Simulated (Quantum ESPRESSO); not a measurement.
# TiC: relaxation of cell and atoms (part 1 of 2)

- system: TiC (Fm-3m, 2 atoms in the cell)
- method: Kohn-Sham DFT of a periodic cell, PBE, SSSP 1.3 efficiency PBE, no spin polarisation (Quantum ESPRESSO 7.5)

The structure was built on a prototype by a generator; it need not be a known phase.

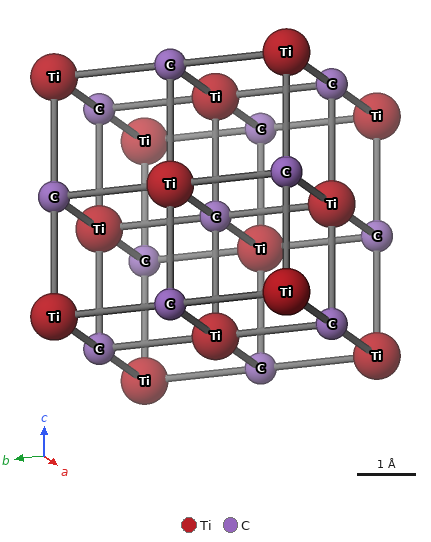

Fig. 1: The structure as given in the input (ball-and-stick view of the cell 4 times as large as that of the calculation, set on its symmetry axes, seen at an oblique angle).

### The input
```
&CONTROL
  calculation = 'vc-relax'
  prefix = 'pwscf'
  outdir = './tmp'
  pseudo_dir = './pseudo'
  tprnfor = .true.
  tstress = .true.
  disk_io = 'low'
  nstep = 40
  forc_conv_thr = 0.0004
  etot_conv_thr = 1d-05
/
&SYSTEM
  ibrav = 0
  nat = 2
  ntyp = 2
  ecutwfc = 55
  ecutrho = 440
  nbnd = 14
  occupations = 'smearing'
  smearing = 'mv'
  degauss = 0.00734986
/
&ELECTRONS
  conv_thr = 4d-10
  electron_maxstep = 120
  mixing_beta = 0.5
/
&IONS
  ion_dynamics = 'bfgs'
/
&CELL
  cell_dynamics = 'bfgs'
  press = 0
  press_conv_thr = 0.3
/
ATOMIC_SPECIES
Ti    47.8670 ti_pbe_v1.4.uspp.F.UPF
C     12.0110 C.pbe-n-kjpaw_psl.1.0.0.UPF
CELL_PARAMETERS angstrom
   0.0000000000    2.1650000000    2.1650000000
   2.1650000000    0.0000000000    2.1650000000
   2.1650000000    2.1650000000    0.0000000000
ATOMIC_POSITIONS crystal
Ti     0.0000000000    0.0000000000    0.0000000000
C      0.5000000000    0.5000000000    0.5000000000
K_POINTS automatic
16 16 16 0 0 0
```

Launch command:
```bash
OMP_NUM_THREADS=1 mpirun -n 4 pw.x -nk 4 -in pw.in > pw.out
```

### The program's output
```
This program is part of the open-source Quantum ESPRESSO suite
     for quantum simulation of materials; please cite
         "P. Giannozzi et al., J. Phys.:Condens. Matter 21 395502 (2009);
         "P. Giannozzi et al., J. Phys.:Condens. Matter 29 465901 (2017);
         "P. Giannozzi et al., J. Chem. Phys. 152 154105 (2020);
          URL
     in publications or presentations arising from this work. More details at

     file C.pbe-n-kjpaw_psl.1.0.0.UPF: wavefunction(s)  2S 2P renormalized
     Message from routine setup:
     using ibrav=0 with symmetry is DISCOURAGED, use correct ibrav instead

     K-points division:     npool     =       4
     Subspace diagonalization in iterative solution of the eigenvalue problem:
     a serial algorithm will be used

     G-vector sticks info
     --------------------
     sticks:   dense  smooth     PW     G-vecs:    dense   smooth      PW
     Sum        1027     511    163                21331     7631    1411

     Using Slab Decomposition

     bravais-lattice index     =            0
     lattice parameter (alat)  =       5.7859  a.u.
     unit-cell volume          =     136.9621 (a.u.)^3
     number of atoms/cell      =            2
     number of atomic types    =            2
     number of electrons       =        16.00
     number of Kohn-Sham states=           14
     kinetic-energy cutoff     =      55.0000  Ry
     charge density cutoff     =     440.0000  Ry
     scf convergence threshold =      4.0E-10
     mixing beta               =       0.5000
     number of iterations used =            8  plain     mixing
     energy convergence thresh.=      1.0E-05
     force convergence thresh. =      4.0E-04
     press convergence thresh. =      3.0E-01
     Exchange-correlation= SLA  PW   PBX  PBC
                           (   1   4   3   4   0   0   0)
     nstep                     =           40

     celldm(1)=   5.785911  celldm(2)=   0.000000  celldm(3)=   0.000000
     celldm(4)=   0.000000  celldm(5)=   0.000000  celldm(6)=   0.000000

     crystal axes: (cart. coord. in units of alat)
               a(1) = (   0.000000   0.707107   0.707107 )
               a(2) = (   0.707107   0.000000   0.707107 )
               a(3) = (   0.707107   0.707107   0.000000 )

     reciprocal axes: (cart. coord. in units 2 pi/alat)
               b(1) = ( -0.707107  0.707107  0.707107 )
               b(2) = (  0.707107 -0.707107  0.707107 )
               b(3) = (  0.707107  0.707107 -0.707107 )

     PseudoPot. # 1 for Ti read from file:
     ti_pbe_v1.4.uspp.F.UPF
     Pseudo is Ultrasoft + core correction, Zval = 12.0
     Generated by new atomic code, or converted to UPF format
     Using radial grid of  851 points,  6 beta functions with:
                l(1) =   0
                l(2) =   0
                l(3) =   1
                l(4) =   1
                l(5) =   2
                l(6) =   2
     Q(r) pseudized with  6 coefficients,  rinner =    1.000   1.000   1.000
                                                       1.000   1.000

     PseudoPot. # 2 for C  read from file:
     C.pbe-n-kjpaw_psl.1.0.0.UPF
     Pseudo is Projector augmented-wave + core cor, Zval =  4.0
     Generated using "atomic" code by A. Dal Corso  v.5.1
     Shape of augmentation charge: PSQ
     Using radial grid of 1073 points,  4 beta functions with:
                l(1) =   0
                l(2) =   0
                l(3) =   1
                l(4) =   1
     Q(r) pseudized with 0 coefficients

     atomic species   valence    mass     pseudopotential
     Ti               12.00    47.86700     Ti( 1.00)
     C                 4.00    12.01100     C ( 1.00)

     48 Sym. Ops., with inversion, found

   Cartesian axes

     site n.     atom                  positions (alat units)
         1        Ti     tau(   1) = (   0.0000000   0.0000000   0.0000000  )
         2        C      tau(   2) = (   0.7071068   0.7071068   0.7071068  )

     number of k points=   145  Marzari-Vanderbilt smearing, width (Ry)=  0.0073

     Number of k-points >= 100: set verbosity='high' to print them.

     Dense  grid:    21331 G-vectors     FFT dimensions: (  40,  40,  40)

     Smooth grid:     7631 G-vectors     FFT dimensions: (  27,  27,  27)

     Check: negative core charge=   -0.000005

     Initial potential from superposition of free atoms

     starting charge      14.9999, renormalised to      16.0000

     negative rho (up, down):  1.221E-03 0.000E+00
     Starting wfcs are   14 randomized atomic wfcs
     Checking if some PAW data can be deallocated...

     Self-consistent Calculation

     iteration #  1     ecut=    55.00 Ry     beta= 0.50
     Davidson diagonalization with overlap
     ethr =  1.00E-02,  avg # of iterations =  3.9

     negative rho (up, down):  2.133E-03 0.000E+00

     total energy              =    -137.36509892 Ry
     estimated scf accuracy    <       1.07755150 Ry

     iteration #  2     ecut=    55.00 Ry     beta= 0.50
     Davidson diagonalization with overlap
     ethr =  6.73E-03,  avg # of iterations =  2.1

     negative rho (up, down):  8.442E-04 0.000E+00

     total energy              =    -137.55039674 Ry
     estimated scf accuracy    <       1.52315517 Ry

     iteration #  3     ecut=    55.00 Ry     beta= 0.50
     Davidson diagonalization with overlap
     ethr =  6.73E-03,  avg # of iterations =  1.1

     negative rho (up, down):  8.363E-04 0.000E+00

     total energy              =    -137.81935334 Ry
     estimated scf accuracy    <       0.02634373 Ry

     iteration #  4     ecut=    55.00 Ry     beta= 0.50
     Davidson diagonalization with overlap
     ethr =  1.65E-04,  avg # of iterations =  2.1

     negative rho (up, down):  6.471E-04 0.000E+00

     total energy              =    -137.81343116 Ry
     estimated scf accuracy    <       0.01689985 Ry

     iteration #  5     ecut=    55.00 Ry     beta= 0.50
     Davidson diagonalization with overlap
     ethr =  1.06E-04,  avg # of iterations =  1.6

     negative rho (up, down):  5.525E-04 0.000E+00

     total energy              =    -137.81645019 Ry
     estimated scf accuracy    <       0.00110704 Ry

     iteration #  6     ecut=    55.00 Ry     beta= 0.50
     Davidson diagonalization with overlap
     ethr =  6.92E-06,  avg # of iterations =  2.8

     negative rho (up, down):  5.814E-04 0.000E+00

     total energy              =    -137.81649143 Ry
     estimated scf accuracy    <       0.00033313 Ry

     iteration #  7     ecut=    55.00 Ry     beta= 0.50
     Davidson diagonalization with overlap
     ethr =  2.08E-06,  avg # of iterations =  1.9

     negative rho (up, down):  5.629E-04 0.000E+00

     total energy              =    -137.81655214 Ry
     estimated scf accuracy    <       0.00000598 Ry

     iteration #  8     ecut=    55.00 Ry     beta= 0.50
     Davidson diagonalization with overlap
     ethr =  3.74E-08,  avg # of iterations =  1.9

     negative rho (up, down):  5.562E-04 0.000E+00

     total energy              =    -137.81655019 Ry
     estimated scf accuracy    <       0.00000640 Ry

     iteration #  9     ecut=    55.00 Ry     beta= 0.50
     Davidson diagonalization with overlap
     ethr =  3.74E-08,  avg # of iterations =  1.8

     negative rho (up, down):  5.559E-04 0.000E+00

     total energy              =    -137.81655153 Ry
     estimated scf accuracy    <       0.00000031 Ry

     iteration # 10     ecut=    55.00 Ry     beta= 0.50
     Davidson diagonalization with overlap
     ethr =  1.95E-09,  avg # of iterations =  1.4

     negative rho (up, down):  5.565E-04 0.000E+00

     total energy              =    -137.81655140 Ry
     estimated scf accuracy    <       0.00000043 Ry

     iteration # 11     ecut=    55.00 Ry     beta= 0.50
     Davidson diagonalization with overlap
     ethr =  1.95E-09,  avg # of iterations =  1.1

     negative rho (up, down):  5.569E-04 0.000E+00

     total energy              =    -137.81655146 Ry
     estimated scf accuracy    <          3.1E-09 Ry

     iteration # 12     ecut=    55.00 Ry     beta= 0.50
     Davidson diagonalization with overlap
     ethr =  1.91E-11,  avg # of iterations =  2.1

     negative rho (up, down):  5.568E-04 0.000E+00

     total energy              =    -137.81655146 Ry
     estimated scf accuracy    <          9.0E-10 Ry

     iteration # 13     ecut=    55.00 Ry     beta= 0.50
     Davidson diagonalization with overlap
     ethr =  5.61E-12,  avg # of iterations =  1.0

     negative rho (up, down):  5.568E-04 0.000E+00

     End of self-consistent calculation

     Number of k-points >= 100: set verbosity='high' to print the bands.

     the Fermi energy is    14.7369 ev

!    total energy              =    -137.81655146 Ry
     estimated scf accuracy    <          3.9E-10 Ry
     smearing contrib. (-TS)   =      -0.00004283 Ry
     internal energy E=F+TS    =    -137.81650862 Ry

     The total energy is F=E-TS. E is the sum of the following terms:
     one-electron contribution =     -29.33994078 Ry
     hartree contribution      =      22.83641817 Ry
     xc contribution           =     -22.70140822 Ry
     ewald contribution        =    -102.43701099 Ry
     one-center paw contrib.   =      -6.17456680 Ry

     convergence has been achieved in  13 iterations

     negative rho (up, down):  5.568E-04 0.000E+00

     Forces acting on atoms (cartesian axes, Ry/au):

     atom    1 type  1   force =     0.00000000   -0.00000000    0.00000000
     atom    2 type  2   force =     0.00000000   -0.00000000   -0.00000000

     Total force =     0.000000     Total SCF correction =     0.000000

     Computing stress (Cartesian axis) and pressure

     negative rho (up, down):  5.568E-04 0.000E+00
          total   stress  (Ry/bohr**3)                   (kbar)     P=        4.51
   0.00003067  -0.00000000   0.00000000            4.51       -0.00        0.00
  -0.00000000   0.00003067  -0.00000000           -0.00        4.51       -0.00
   0.00000000  -0.00000000   0.00003067            0.00       -0.00        4.51

     BFGS Geometry Optimization
     Energy error            =      9.7E-06 Ry
     Gradient error          =      2.9E-32 Ry/Bohr
     Cell gradient error     =      4.5E+00 kbar

     number of scf cycles    =   1
     number of bfgs steps    =   0

     enthalpy           new  =    -137.8165514589 Ry

     new trust radius        =       0.0017947494 bohr
     new conv_thr            =       0.0000000004 Ry

     new unit-cell volume =    137.27737 a.u.^3 (    20.34241 Ang^3 )
     density =      4.88781 g/cm^3

CELL_PARAMETERS (angstrom)
  -0.000000000   2.166660090   2.166660090
   2.166660090  -0.000000000   2.166660090
   2.166660090   2.166660090  -0.000000000

ATOMIC_POSITIONS (crystal)
Ti              -0.0000000000        0.0000000000       -0.0000000000
C                0.5000000000        0.5000000000        0.5000000000

     NEW-OLD atomic charge density approx. for the potential
     New effective cutoffs (rho, wfc):  438.02   54.91

     Check: negative core charge=   -0.000005

     negative rho (up, down):  5.527E-04 0.000E+00

     Self-consistent Calculation

     iteration #  1     ecut=    55.00 Ry     beta= 0.50
     Davidson diagonalization with overlap
     ethr =  1.00E-06,  avg # of iterations =  2.0

     Threshold (ethr) on eigenvalues was too large:
     Diagonalizing with lowered threshold

     Davidson diagonalization with overlap
     ethr =  5.57E-09,  avg # of iterations =  1.3

     negative rho (up, down):  5.500E-04 0.000E+00

     total energy              =    -137.81655455 Ry
     estimated scf accuracy    <       0.00000099 Ry

     iteration #  2     ecut=    55.00 Ry     beta= 0.50
     Davidson diagonalization with overlap
     ethr =  6.22E-09,  avg # of iterations =  2.0

     negative rho (up, down):  5.509E-04 0.000E+00

     total energy              =    -137.81655472 Ry
     estimated scf accuracy    <       0.00000178 Ry

     iteration #  3     ecut=    55.00 Ry     beta= 0.50
     Davidson diagonalization with overlap
     ethr =  6.22E-09,  avg # of iterations =  1.1

     negative rho (up, down):  5.502E-04 0.000E+00

     total energy              =    -137.81655500 Ry
     estimated scf accuracy    <          4.2E-09 Ry

     iteration #  4     ecut=    55.00 Ry     beta= 0.50
     Davidson diagonalization with overlap
     ethr =  2.61E-11,  avg # of iterations =  2.4

     negative rho (up, down):  5.501E-04 0.000E+00

     total energy              =    -137.81655500 Ry
     estimated scf accuracy    <          4.0E-10 Ry

     iteration #  5     ecut=    55.00 Ry     beta= 0.50
     Davidson diagonalization with overlap
     ethr =  2.52E-12,  avg # of iterations =  1.1

     negative rho (up, down):  5.501E-04 0.000E+00

     End of self-consistent calculation

     Number of k-points >= 100: set verbosity='high' to print the bands.

     the Fermi energy is    14.6975 ev

!    total energy              =    -137.81655500 Ry
     estimated scf accuracy    <          4.9E-12 Ry
     smearing contrib. (-TS)   =      -0.00004283 Ry
     internal energy E=F+TS    =    -137.81651217 Ry

     The total energy is F=E-TS. E is the sum of the following terms:
     one-electron contribution =     -29.45231572 Ry
     hartree contribution      =      22.86642434 Ry
     xc contribution           =     -22.69757499 Ry
     ewald contribution        =    -102.35852400 Ry
     one-center paw contrib.   =      -6.17452180 Ry

     convergence has been achieved in   5 iterations

     negative rho (up, down):  5.501E-04 0.000E+00

     Forces acting on atoms (cartesian axes, Ry/au):

     atom    1 type  1   force =     0.00000000    0.00000000    0.00000000
     atom    2 type  2   force =    -0.00000000   -0.00000000    0.00000000

     Total force =     0.000000     Total SCF correction =     0.000000

     Computing stress (Cartesian axis) and pressure

     negative rho (up, down):  5.501E-04 0.000E+00
          total   stress  (Ry/bohr**3)                   (kbar)     P=       -1.24
  -0.00000843   0.00000000   0.00000000           -1.24        0.00        0.00
   0.00000000  -0.00000843   0.00000000            0.00       -1.24        0.00
   0.00000000   0.00000000  -0.00000843            0.00        0.00       -1.24

     Energy error            =      3.5E-06 Ry
     Gradient error          =      1.7E-32 Ry/Bohr
     Cell gradient error     =      1.2E+00 kbar

     number of scf cycles    =   2
     number of bfgs steps    =   1

     enthalpy           old  =    -137.8165514589 Ry
     enthalpy           new  =    -137.8165549984 Ry

     CASE: enthalpy          _new < enthalpy          _old

     new trust radius        =       0.0003875716 bohr
     new conv_thr            =            4.0E-12 Ry

     new unit-cell volume =    137.20927 a.u.^3 (    20.33232 Ang^3 )
     density =      4.89023 g/cm^3

CELL_PARAMETERS (angstrom)
   0.000000000   2.166301735   2.166301735
   2.166301735   0.000000000   2.166301735
   2.166301735   2.166301735   0.000000000

ATOMIC_POSITIONS (crystal)
Ti              -0.0000000000        0.0000000000        0.0000000000
C                0.5000000000        0.5000000000        0.5000000000

     NEW-OLD atomic charge density approx. for the potential
     New effective cutoffs (rho, wfc):  438.16   54.93

     Check: negative core charge=   -0.000005

     negative rho (up, down):  5.510E-04 0.000E+00

     Self-consistent Calculation
```

The PBE cell relaxation behind this (2 atoms in its input) needed 35 s of wall time on 4 MPI ranks of AMD EPYC 7R43 (Zen 3). The host was shared with other jobs, which can slow a run.
